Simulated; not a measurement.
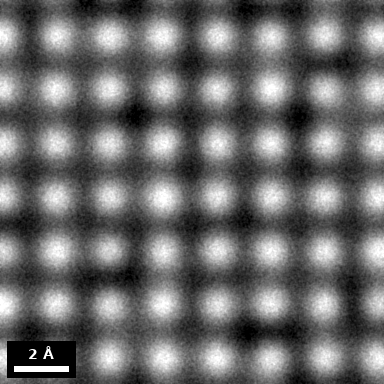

Integrated-DPC-like image of Pt (Fm-3m, No. 225) along [001]. Simulated as the projected potential of neutral atoms (B = 0.3 Å²) blurred by a 0.92 Å probe, the thin-sample limit of integrated differential phase contrast. The display is stretched by a gamma of 0.8; percentages refer to the linear signal. Shot noise and the speckle of an amorphous layer were added. Structure: the input geometry of an electronic-structure calculation (not necessarily at equilibrium).

Question: Interpret the image.

Answer: The columns repeat on a square net with a repeat of 1.96 Å (plane group p4mm). All columns are alike (Pt). The shortest distance between visible columns is 1.96 Å in projection. Along the beam the structure repeats every 3.92 Å (by the cell; the image doesn't show it).

Cost: a run of the PBE single point behind this took 1 s of wall time on 2 threads (processor not recorded). The program was a development build.
